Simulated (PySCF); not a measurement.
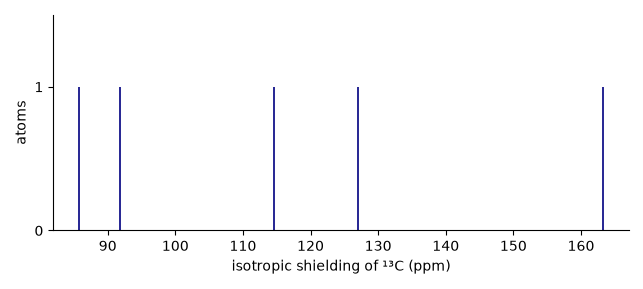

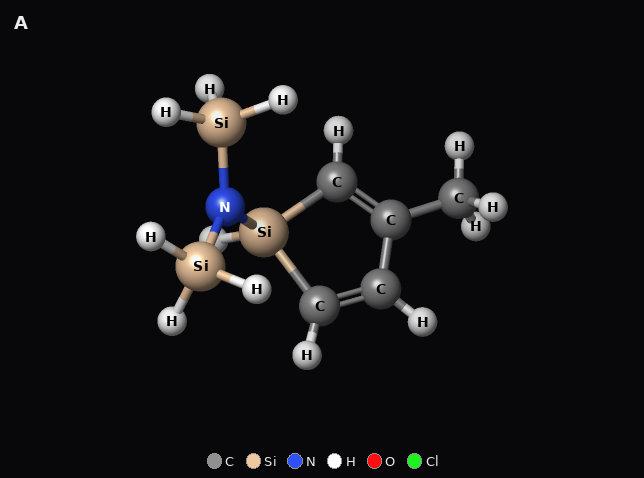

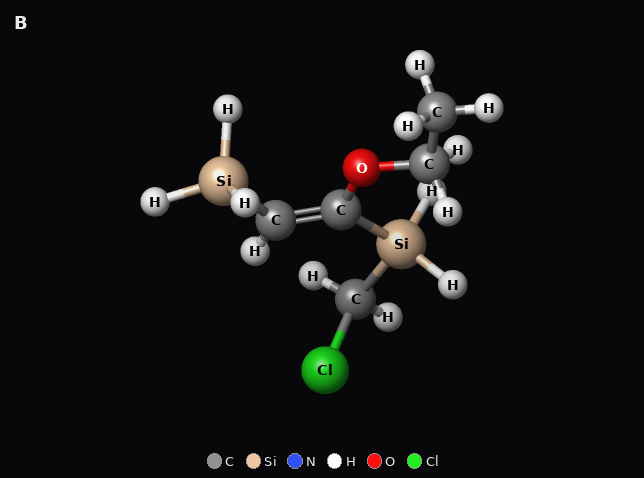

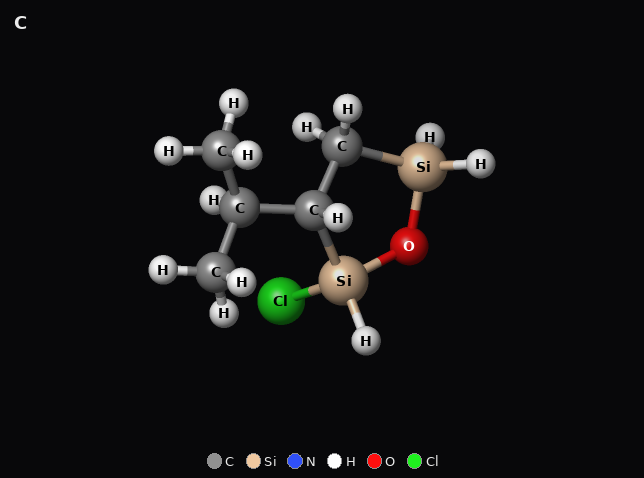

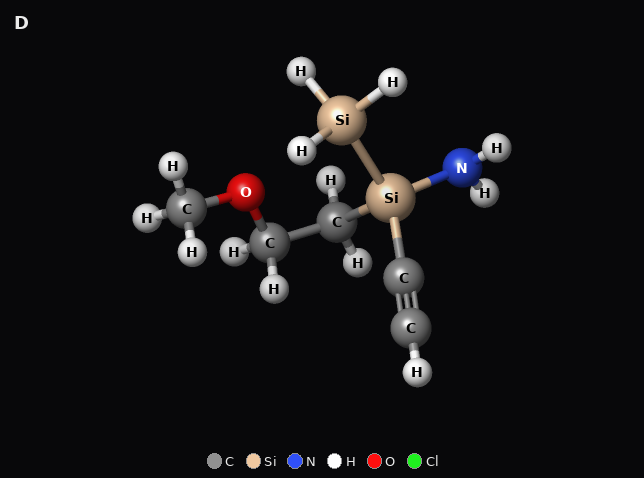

The sticks are computed shieldings of one of the molecules, for one fixed geometry (GFN2-xTB) with near-equal lines merged to their mean. Low shielding means a high chemical shift. Method: GIAO PBE0/pcSseg-1 NMR shielding, non-relativistic, gas phase (PySCF 2.14.0).

Match the spectrum to a structure.

Answer. D, `C#C[Si@](N)([SiH3])CCOC`. Its 5 C atoms give lines at 85.8, 91.8, 114.5, 127.0, 163.2 ppm.

The geometry is semi-empirical. Around Si such bond lengths and angles can be off by a tenth of an ångström or more and by several degrees, and values that hang on the shape move with them.

Timing: 4 timed runs behind this (PBE0/pcSseg-1 NMR shielding; inputs of 22 atoms) took 1.7 to 1.9 min of wall time each, on one thread of Arm Neoverse N1. The hosts were shared with other jobs.
